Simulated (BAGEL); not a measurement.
# HF/3-21G (density fitting with qzvpp-jkfit) run of CH3BeCl (BeMeCl)

What is the energy change on altering one bond length of CH3BeCl (BeMeCl) at HF/3-21G (density fitting with qzvpp-jkfit)? 

Program for the calculation: BAGEL 1.2.2.

2 further runs of the same task are left out: 1 that didn't finish, 1 set aside as unsound or not needed. Runs told in other sessions of the task aren't counted.

## Step 1: The structure to begin with

CH3BeCl has 6 atoms, charge 0, and is taken as a singlet. SMILES: `[CH3][Be][Cl]`. Geometry: a GFN2-xTB relaxation, a rough one for these elements and not checked as a minimum.

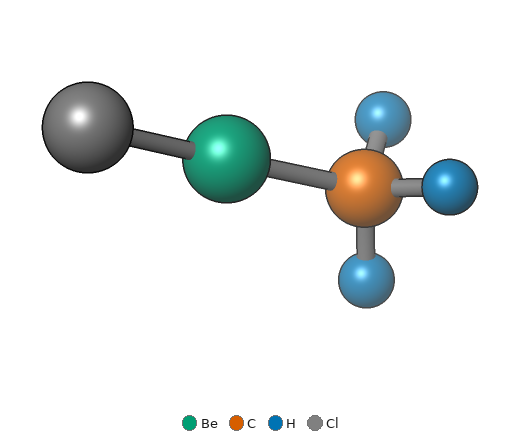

Viewed from a chosen angle; beryllium teal, carbon orange, hydrogen blue, chlorine grey.

## Step 2: The energy at HF/3-21G (density fitting with qzvpp-jkfit)

File input.json:

```json
{ "bagel" : [

{
  "title" : "molecule",
  "basis" : "3-21g",
  "df_basis" : "qzvpp-jkfit",
  "angstrom" : "true",
  "geometry" : [
    { "atom" : "Be", "xyz" : [      -0.015280,       0.009450,      -1.080060 ] },
    { "atom" : "C", "xyz" : [       0.000940,       0.000400,       0.648900 ] },
    { "atom" : "H", "xyz" : [      -0.428000,       0.890190,       1.105010 ] },
    { "atom" : "H", "xyz" : [       0.999220,      -0.073520,       1.075530 ] },
    { "atom" : "H", "xyz" : [      -0.549090,      -0.827950,       1.090990 ] },
    { "atom" : "Cl", "xyz" : [      -0.007790,       0.001430,      -2.840370 ] }
  ]
},

{
  "title" : "hf"
},

{
  "title" : "print",
  "file" : "orbitals.molden",
  "orbitals" : "true"
}

]}
```

On the command line:

```sh
$ BAGEL_NUM_THREADS=1 BAGEL input.json > input.out
```

The log of the run:

```text
* using 1 threads per process

  ===============================================================
  ===============================================================

  *** Geometry ***

  { "atom" : "Be", "xyz" : [     -0.028875,      0.017858,     -2.041018 ] },
  { "atom" : "C", "xyz" : [      0.001776,      0.000756,      1.226243 ] },
  { "atom" : "H", "xyz" : [     -0.808803,      1.682215,      2.088166 ] },
  { "atom" : "H", "xyz" : [      1.888252,     -0.138933,      2.032457 ] },
  { "atom" : "H", "xyz" : [     -1.037630,     -1.564599,      2.061672 ] },
  { "atom" : "Cl", "xyz" : [     -0.014721,      0.002702,     -5.367521 ] },

  Number of auxiliary basis functions:      308

  Since a DF basis is specified, we compute 2- and 3-index integrals:
    o Being stored without compression. Storage requirement is 0.003 GB

  Number of basis functions:       37
  Number of electrons      :       30

    * METHOD: MOLECULE                             0.06

  *** RHF ***

  === Nuclear Repulsion ===
    62.2468922546

      * DIIS with orbital gradients will be used.

  === RHF iteration (3-21g) ===
      0       -511.28110129          0.02034552           0.01
      1       -511.33216259          0.00628461           0.01
      2       -511.33780341          0.00145906           0.01
      3       -511.33818540          0.00017712           0.01
      4       -511.33819644          0.00006521           0.01
      5       -511.33819789          0.00001060           0.01
      6       -511.33819792          0.00000225           0.01
      7       -511.33819793          0.00000026           0.01
      8       -511.33819793          0.00000007           0.01
      9       -511.33819793          0.00000003           0.01
     10       -511.33819793          0.00000000           0.01
    * SCF iteration converged.

    * Permanent dipole moment:
           (    0.010157,    -0.008249,    -0.748748) a.u.

    * METHOD: HF                                   0.14

    * METHOD: PRINT                                0.00

  ===============================================================
```

It took 0.36 s on 1 thread of Intel Xeon at 2.60GHz (Ice Lake), shared host; peak memory 0.084 GiB.

## Step 3: The distorted shape, same level

File job.json:

```json
{ "bagel" : [

{
  "title" : "molecule",
  "basis" : "3-21g",
  "df_basis" : "qzvpp-jkfit",
  "angstrom" : "true",
  "geometry" : [
    { "atom" : "Be", "xyz" : [      -0.017527,       0.011856,      -0.552014 ] },
    { "atom" : "C", "xyz" : [      -0.001307,       0.002806,       1.176946 ] },
    { "atom" : "H", "xyz" : [      -0.430247,       0.892596,       1.633056 ] },
    { "atom" : "H", "xyz" : [       0.996973,      -0.071114,       1.603576 ] },
    { "atom" : "H", "xyz" : [      -0.551337,      -0.825544,       1.619036 ] },
    { "atom" : "Cl", "xyz" : [      -0.007790,       0.001430,      -2.840370 ] }
  ]
},

{
  "title" : "hf"
},

{
  "title" : "print",
  "file" : "orbitals.molden",
  "orbitals" : "true"
}

]}
```

On the command line:

```sh
$ BAGEL_NUM_THREADS=1 BAGEL job.json > job.out
```

The log of the run:

```text
* using 1 threads per process

  ===============================================================
  ===============================================================

  *** Geometry ***

  { "atom" : "Be", "xyz" : [     -0.033121,      0.022405,     -1.043155 ] },
  { "atom" : "C", "xyz" : [     -0.002470,      0.005303,      2.224106 ] },
  { "atom" : "H", "xyz" : [     -0.813049,      1.686762,      3.086029 ] },
  { "atom" : "H", "xyz" : [      1.884006,     -0.134386,      3.030319 ] },
  { "atom" : "H", "xyz" : [     -1.041876,     -1.560052,      3.059535 ] },
  { "atom" : "Cl", "xyz" : [     -0.014721,      0.002702,     -5.367521 ] },

  Number of auxiliary basis functions:      308

  Since a DF basis is specified, we compute 2- and 3-index integrals:
    o Being stored without compression. Storage requirement is 0.003 GB

  Number of basis functions:       37
  Number of electrons      :       30

    * METHOD: MOLECULE                             0.10

  *** RHF ***

  === Nuclear Repulsion ===
    54.7481874929

      * DIIS with orbital gradients will be used.

  === RHF iteration (3-21g) ===
      0       -511.23652463          0.02025374           0.01
      1       -511.29741801          0.00627983           0.01
      2       -511.30533763          0.00172631           0.01
      3       -511.30601015          0.00025913           0.01
      4       -511.30603517          0.00006762           0.01
      5       -511.30603631          0.00002251           0.01
      6       -511.30603648          0.00000705           0.01
      7       -511.30603650          0.00000107           0.01
      8       -511.30603650          0.00000031           0.01
      9       -511.30603650          0.00000014           0.01
     10       -511.30603650          0.00000002           0.01
     11       -511.30603650          0.00000001           0.01
    * SCF iteration converged.

    * Permanent dipole moment:
           (    0.013537,    -0.012110,    -1.714758) a.u.

    * METHOD: HF                                   0.16

    * METHOD: PRINT                                0.00

  ===============================================================
```

It took 0.44 s on 1 thread of Intel Xeon at 2.60GHz (Ice Lake), shared host; peak memory 0.084 GiB.

## Step 4: Outcome

At HF/3-21G (density fitting with qzvpp-jkfit):

```
                                                           quantity          value
                                          first shape: total energy  -511.33820 Eh
                                         first shape: dipole moment         1.90 D
                                           first shape: HOMO energy      -12.33 eV
                                           first shape: LUMO energy        3.29 eV
                                         first shape: HOMO–LUMO gap       15.63 eV
                                      distorted shape: total energy  -511.30604 Eh
                                     distorted shape: dipole moment         4.36 D
                                       distorted shape: HOMO energy      -11.57 eV
                                       distorted shape: LUMO energy        2.21 eV
                                     distorted shape: HOMO–LUMO gap       13.78 eV
energy change with the Be1–Cl6 bond stretched from 1.760 to 2.288 Å       0.875 eV
```

In words: With the Be1–Cl6 bond stretched from 1.760 to 2.288 Å the energy rises by 0.88 eV (84.4 kJ/mol). The first shape isn't relaxed at this level, so the change isn't measured from a minimum.
